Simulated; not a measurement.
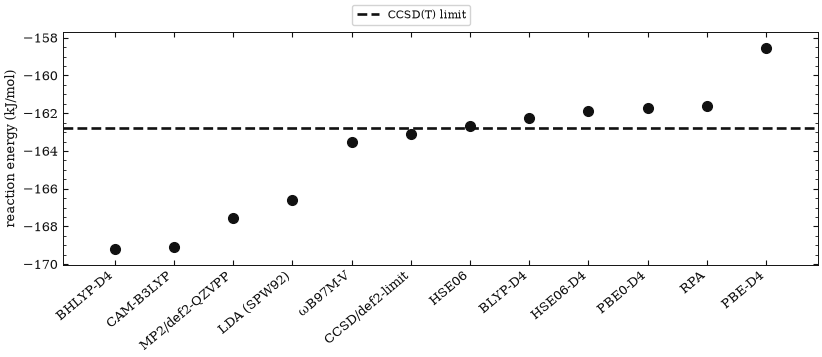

Electronic reaction energy of CH₃BClFO (OC(F)BCl) + CH₄O (CO) → CH₄BClO (COBCl) + CH₃FO (OCF) (SMILES in brackets) at several levels (functionals in def2-TZVPP unless a basis is named), isolated molecules at PBE0-D4 triple-zeta geometries, minima by their frequencies, no zero-point or thermal terms. The line is frozen-core CCSD(T) at the basis limit (MP2 extrapolated from triple and quadruple zeta, plus CCSD(T) less MP2 in a smaller set). RPA holds a correlation term that converges slowly with the basis, so part of the distance to the limit is basis error. No dispersion term is added to CAM-B3LYP and HSE06. The distance of MP2/def2-QZVPP to the limit includes basis error.

What do zero-point energy and temperature add?

Zero-point change 5.8 kJ/mol; at 298.15 K and 1 bar the CCSD(T) limit plus thermal terms gives an enthalpy of reaction of −158.5 and a free energy of −154.6 kJ/mol (harmonic PBE0-D4 modes, ideal gas).

Give the values.

| level | kJ/mol | less CCSD(T) limit |
| --- | --- | --- |
| BHLYP-D4 | −169.2 | −6.4 |
| CAM-B3LYP | −169.1 | −6.3 |
| MP2/def2-QZVPP | −167.6 | −4.8 |
| LDA (SPW92) | −166.6 | −3.8 |
| ωB97M-V | −163.5 | −0.8 |
| CCSD/def2-limit | −163.1 | −0.3 |
| HSE06 | −162.7 | 0.1 |
| BLYP-D4 | −162.3 | 0.5 |
| HSE06-D4 | −161.9 | 0.9 |
| PBE0-D4 | −161.7 | 1.0 |
| RPA | −161.6 | 1.1 |
| PBE-D4 | −158.6 | 4.2 |
| CCSD(T) limit | −162.8 | 0.0 |

Known limits of this run: one conformer of each flexible molecule.
